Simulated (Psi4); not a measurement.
# Run report: Si₂, geometry relaxation

Si₂ (disilicon), multiplicity 3, computed with SVWN-RPA/3-21G, UKS (Psi4 1.11).

The geometry comes from this level: GFN2-xTB (4 decimals).

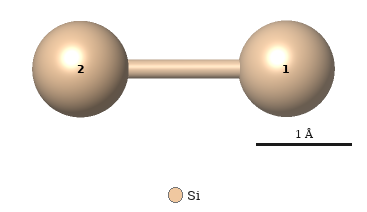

The input geometry (ball-and-stick view, seen on its broad side; atoms are numbered from 1 in the order of the input).

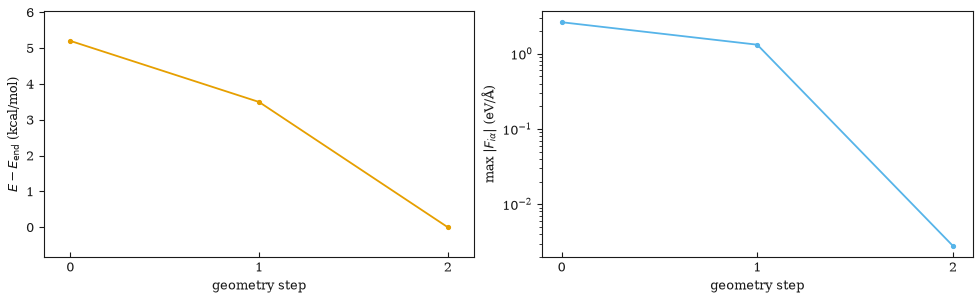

Progress of the relaxation, step by step (steps are counted from 0).

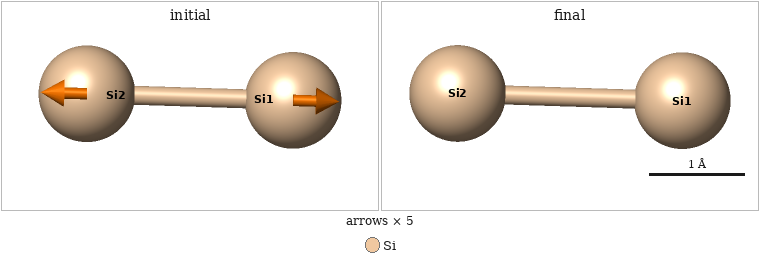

Before (left) and after (right) the relaxation, at one scale (ball-and-stick view, seen at a tilt). The orange arrows give the displacements, magnified 5 times. Over 2 geometry steps the energy falls by 5.20 kcal/mol. The largest force component goes from 2.6 to 0.0028 eV/Å. The largest moves after the best rigid fit, 0.098 Å, are those of Si1 and Si2. Among the contacts that change: Si1–Si2 2.174 → 2.369 Å. (Atoms are counted from 1 in the order of the input.)

The input that produced these results follows, with the program's output.

## Input file (run_ase.py)
```python
import numpy as np
from ase.calculators.psi4 import Psi4
from ase.io import read
from ase.optimize import BFGSLineSearch

atoms = read('si2.sdf')
calc = Psi4(atoms=atoms, method='svwn', basis='3-21G', memory='1600MB', num_threads=1, charge=0, multiplicity=3, label='si2', reference='uks')
calc.psi4.set_options({'level_shift': 0.3, 'level_shift_cutoff': 1e-09, 'd_convergence': 1e-06, 'maxiter': 150})
atoms.calc = calc

opt = BFGSLineSearch(atoms)
done = opt.run(fmax=0.02, steps=60)
print('converged:', done)
for s, p in zip(atoms.symbols, atoms.positions):
    print(f'{s:2s} {p[0]:12.6f} {p[1]:12.6f} {p[2]:12.6f}')
```

## File si2.sdf
```

     RDKit          3D

  2  1  0  0  0  0  0  0  0  0999 V2000
    0.0000    0.0000    0.0000 Si  0  0  0  0  0  1  0  0  0  0  0  0
    0.0000    0.0000    2.1742 Si  0  0  0  0  0  1  0  0  0  0  0  0
  2  1  1  0
M  RAD  2   1   2   2   2
M  END
$$$$
```

Launch command:
```bash
python run_ase.py
```

## Log
```
gradient() will perform analytic gradient computation.

   => Loading Basis Set <=

    Name: 3-21G
    Role: ORBITAL
    Keyword: BASIS

         ---------------------------------------------------------
                                   SCF
                              UKS Reference
                        1 Threads,   1525 MiB Core
         ---------------------------------------------------------

  ==> Geometry <==

    Molecular point group: c1
    Full point group: D_inf_h

    Geometry (in Angstrom), charge = 0, multiplicity = 3:

       Center              X                  Y                   Z               Mass
    ------------   -----------------  -----------------  -----------------  -----------------
         SI           0.000000000000     0.000000000000    -1.184614077280    27.976926534650
         SI          -0.000000000000    -0.000000000000     1.184614077280    27.976926534650

  Running in c1 symmetry.

  Rotational constants: A = ************  B =      0.21469  C =      0.21469 [cm^-1]
  Rotational constants: A = ************  B =   6436.25768  C =   6436.25768 [MHz]
  Nuclear repulsion =   43.777435740691594

  Charge       = 0
  Multiplicity = 3
  Electrons    = 28
  Nalpha       = 15
  Nbeta        = 13

  ==> Algorithm <==

  SCF Algorithm Type is DF.
  DIIS enabled.
  MOM disabled.
  Fractional occupation disabled.
  Guess Type is SAD.
  Energy threshold   = 1.00e-08
  Density threshold  = 1.00e-06
  Integral threshold = 1.00e-12

  ==> Primary Basis <==

  Basis Set: 3-21G
    Blend: 3-21G
    Number of shells: 14
    Number of basis functions: 26
    Number of Cartesian functions: 26
    Spherical Harmonics?: false
    Max angular momentum: 1

  ==> DFT Potential <==

   => LibXC <=

    Version 7.1.2

   => Composite Functional: SVWN <=

    Slater exchange
    Vosko, Wilk & Nusair (VWN5_RPA)

    Deriv               =              1
    GGA                 =          FALSE
    Meta                =          FALSE

    Exchange Hybrid     =          FALSE
    MP2 Hybrid          =          FALSE

   => Exchange Functionals <=

    1.0000         XC_LDA_X

   => Correlation Functionals <=

    1.0000   XC_LDA_C_VWN_RPA

   => LibXC Density Thresholds  <==

    XC_LDA_C_VWN_RPA:  1.00E-15
    XC_LDA_X:  1.00E-15

   => Molecular Quadrature <=

    Radial Scheme          =       TREUTLER
    Pruning Scheme         =           NONE
    Nuclear Scheme         =       TREUTLER

    Blocking Scheme        =         OCTREE
    BS radius alpha        =              1
    Pruning alpha          =              1
    Radial Points          =             75
    Spherical Points       =            302
    Total Points           =          40900
    Total Blocks           =            378
    Max Points             =            256
    Max Functions          =             25
    Weights Tolerance      =       1.00E-15

   => Loading Basis Set <=

    Name: (3-21G AUX)
    Role: JKFIT
    Keyword: DF_BASIS_SCF

  ==> Integral Setup <==

  DFHelper Memory: AOs need 0.002 GiB; user supplied 1.111 GiB.
  SCF_SUBTYPE=INCORE selected. In-core MEM_DF algorithm will be used.
  Using in-core AOs.

  ==> MemDFJK: Density-Fitted J/K Matrices <==

    J tasked:                   Yes
    K tasked:                    No
    wK tasked:                   No
    Memory [MiB]:              1138
    Algorithm:                 Core
    Schwarz Cutoff:           1E-12
    Mask sparsity (%):       2.6627
    Fitting Condition:        1E-10

   => Auxiliary Basis Set <=

  Basis Set: (3-21G AUX)
    Blend: DEF2-UNIVERSAL-JKFIT
    Number of shells: 76
    Number of basis functions: 310
    Number of Cartesian functions: 310
    Spherical Harmonics?: false
    Max angular momentum: 4

  Cached 100.0% of DFT collocation blocks in 0.006 [GiB].

  Minimum eigenvalue in the overlap matrix is 3.2035023748E-02.
  Reciprocal condition number of the overlap matrix is 1.0593859696E-02.
    Using symmetric orthogonalization.

  ==> Pre-Iterations <==

  SCF Guess: Superposition of Atomic Densities via on-the-fly atomic UHF (no occupation information).

   -------------------------
    Irrep   Nso     Nmo
   -------------------------
     A         26      26
   -------------------------
    Total      26      26
   -------------------------

  ==> Iterations <==

                           Total Energy        Delta E     RMS |[F,P]|

   @DF-UKS iter SAD:  -573.63459046532432   -5.73635e+02   0.00000e+00
   @DF-UKS iter   1:  -574.02459462417312   -3.90004e-01   7.16463e-03 ADIIS/DIIS/SHIFT
   @DF-UKS iter   2:  -574.05535423872368   -3.07596e-02   1.52548e-03 ADIIS/DIIS/SHIFT
   @DF-UKS iter   3:  -574.05582485043658   -4.70612e-04   2.65405e-04 ADIIS/DIIS/SHIFT
   @DF-UKS iter   4:  -574.05586727530476   -4.24249e-05   7.08247e-05 DIIS/SHIFT
   @DF-UKS iter   5:  -574.05587152773069   -4.25243e-06   2.59930e-05 DIIS/SHIFT
   @DF-UKS iter   6:  -574.05587221955079   -6.91820e-07   9.74427e-06 DIIS/SHIFT
   @DF-UKS iter   7:  -574.05587232968185   -1.10131e-07   4.13283e-06 DIIS/SHIFT
   @DF-UKS iter   8:  -574.05587235072528   -2.10434e-08   1.82068e-06 DIIS/SHIFT
   @DF-UKS iter   9:  -574.05587235494579   -4.22051e-09   8.15852e-07 DIIS/SHIFT
  Energy and wave function converged.

  ==> Post-Iterations <==

   Electrons on quadrature grid:
      Nalpha   =   14.9999957016 ; deviation = -4.298e-06
      Nbeta    =   12.9999963533 ; deviation = -3.647e-06
      Ntotal   =   27.9999920549 ; deviation = -7.945e-06

   @Spin Contamination Metric:   8.636045535E-04
   @S^2 Expected:                2.000000000E+00
   @S^2 Observed:                2.000863605E+00
   @S   Expected:                1.000000000E+00
   @S   Observed:                1.000000000E+00

    Orbital Energies [Eh]
    ---------------------

    Alpha Occupied:

       1A    -64.691287     2A    -64.691005     3A     -5.030339
       4A     -5.028897     5A     -3.475371     6A     -3.475371
       7A     -3.474996     8A     -3.474996     9A     -3.467091
      10A     -3.466211    11A     -0.511046    12A     -0.366680
      13A     -0.229808    14A     -0.229808    15A     -0.211979

    Alpha Virtual:

      16A      0.162946    17A      0.162946    18A      0.288319
      19A      0.513652    20A      0.561757    21A      0.561757
      22A      0.569602    23A      0.590558    24A      0.599068
      25A      0.599068    26A      0.662396

    Beta Occupied:

       1A    -64.688665     2A    -64.688384     3A     -5.027123
       4A     -5.025702     5A     -3.470582     6A     -3.470582
       7A     -3.470216     8A     -3.470216     9A     -3.464738
      10A     -3.463874    11A     -0.482455    12A     -0.340771
      13A     -0.196900

    Beta Virtual:

      14A      0.102193    15A      0.102193    16A      0.193046
      17A      0.193046    18A      0.304484    19A      0.541021
      20A      0.581747    21A      0.586973    22A      0.586973
      23A      0.605056    24A      0.620656    25A      0.620656
      26A      0.683880

    Final Occupation by Irrep:
              A
    DOCC [    13 ]
    SOCC [     2 ]
    NA   [    15 ]
    NB   [    13 ]

  @DF-UKS Final Energy:  -574.05587235494579

   => Energetics <=

    Nuclear Repulsion Energy =             43.7774357406915939
    One-Electron Energy =                -885.3957837638803312
    Two-Electron Energy =                 307.3718292444501685
    DFT Exchange-Correlation Energy =     -39.8093535762071724
    Empirical Dispersion Energy =           0.0000000000000000
    VV10 Nonlocal Energy =                  0.0000000000000000
    Total Energy =                       -574.0558723549457909

  UHF NO Occupations:
  HONO-2 :   13  A 1.9996287
  HONO-1 :   14  A 1.0000000
  HONO-0 :   15  A 1.0000000
  LUNO+0 :   16  A 0.0003713
  LUNO+1 :   17  A 0.0000381
  LUNO+2 :   18  A 0.0000210
  LUNO+3 :   19  A 0.0000005

Computation Completed

Properties will be evaluated at   0.000000,   0.000000,   0.000000 [a0]

Properties computed using the SCF density matrix

 Multipole Moments:

 ------------------------------------------------------------------------------------
     Multipole            Electronic (a.u.)      Nuclear  (a.u.)        Total (a.u.)
 ------------------------------------------------------------------------------------

 L = 1.  Multiply by 2.5417464519 to convert [e a0] to [Debye]
 Dipole X            :          0.0000000           -0.0000000            0.0000000
 Dipole Y            :         -0.0000000           -0.0000000           -0.0000000
 Dipole Z            :          0.0000000            0.0000000            0.0000000
 Magnitude           :                                                    0.0000000

 ------------------------------------------------------------------------------------

	total time  =          1 seconds =       0.02 minutes

         ------------------------------------------------------------
                                   SCF GRAD
         ------------------------------------------------------------

  ==> Geometry <==

    Molecular point group: c1
    Full point group: D_inf_h

    Geometry (in Angstrom), charge = 0, multiplicity = 3:

       Center              X                  Y                   Z               Mass
    ------------   -----------------  -----------------  -----------------  -----------------
         SI           0.000000000000     0.000000000000    -1.184614077280    27.976926534650
         SI          -0.000000000000    -0.000000000000     1.184614077280    27.976926534650

  Nuclear repulsion =   43.777435740691594

  ==> Basis Set <==

  Basis Set: 3-21G
    Blend: 3-21G
    Number of shells: 14
    Number of basis functions: 26
    Number of Cartesian functions: 26
    Spherical Harmonics?: false
    Max angular momentum: 1

  ==> DFJKGrad: Density-Fitted SCF Gradients <==

    Gradient:                    1
    J tasked:                  Yes
    K tasked:                   No
    wK tasked:                  No
    Integrals threads:           1
    Memory [MiB]:             1144
    Schwarz Cutoff:          1E-12
    Fitting Condition:       1E-10

   => Auxiliary Basis Set <=

  Basis Set: (3-21G AUX)
    Blend: DEF2-UNIVERSAL-JKFIT
    Number of shells: 76
    Number of basis functions: 310
    Number of Cartesian functions: 310
    Spherical Harmonics?: false
    Max angular momentum: 4

  ==> DFT Potential <==

   => LibXC <=

    Version 7.1.2

   => Composite Functional: SVWN <=

    Slater exchange
    Vosko, Wilk & Nusair (VWN5_RPA)

    Deriv               =              1
    GGA                 =          FALSE
    Meta                =          FALSE

    Exchange Hybrid     =          FALSE
    MP2 Hybrid          =          FALSE

   => Exchange Functionals <=

    1.0000         XC_LDA_X

   => Correlation Functionals <=

    1.0000   XC_LDA_C_VWN_RPA

   => LibXC Density Thresholds  <==

    XC_LDA_C_VWN_RPA:  1.00E-15
    XC_LDA_X:  1.00E-15

   => Molecular Quadrature <=

    Radial Scheme          =       TREUTLER
    Pruning Scheme         =           NONE
    Nuclear Scheme         =       TREUTLER

    Blocking Scheme        =         OCTREE
    BS radius alpha        =              1
    Pruning alpha          =              1
    Radial Points          =             75
    Spherical Points       =            302
    Total Points           =          40900
    Total Blocks           =            378
    Max Points             =            256
    Max Functions          =             25
    Weights Tolerance      =       1.00E-15

  -Total Gradient:
     Atom            X                  Y                   Z
    ------   -----------------  -----------------  -----------------
       1       -0.000000000000    -0.000000000000     0.000054343961
       2        0.000000000000     0.000000000000    -0.000054343961

	total time  =          0 seconds =       0.00 minutes
```

## Trajectory as extended XYZ (Å, eV, eV/Å), 3 frames, from step=0 to step=2
```
2
Properties=species:S:1:pos:R:3:forces:R:3 step=0 energy=-15620.63041
Si    0.0000    0.0000    0.0000    0.0000   0.0000  -2.6286
Si    0.0000    0.0000    2.1742    0.0000   0.0000   2.6286
2
Properties=species:S:1:pos:R:3:forces:R:3 step=1 energy=-15620.70440
Si    0.0000    0.0000   -0.2000    0.0000   0.0000   1.3207
Si    0.0000    0.0000    2.3742    0.0000   0.0000  -1.3207
2
Properties=species:S:1:pos:R:3:forces:R:3 step=2 energy=-15620.85607
Si    0.0000    0.0000   -0.0975    0.0000   0.0000  -0.0028
Si    0.0000    0.0000    2.2717    0.0000   0.0000   0.0028
```

## Key numbers

```tsv
quantity	value
outcome	converged
total energy	−574.055872 hartree
basis functions	26
⟨S²⟩	2.001
dipole moment	0.00 D
hardware	1 thread of Intel Xeon @ 2.90GHz (Ice Lake), 192 GiB of memory available, shared host
wall time	5.4 s
peak memory	0.23 GiB
```

## Notes

The record of the run, not the program, notes: occupations held by overlap or a lasting level shift; may not be the lowest state.
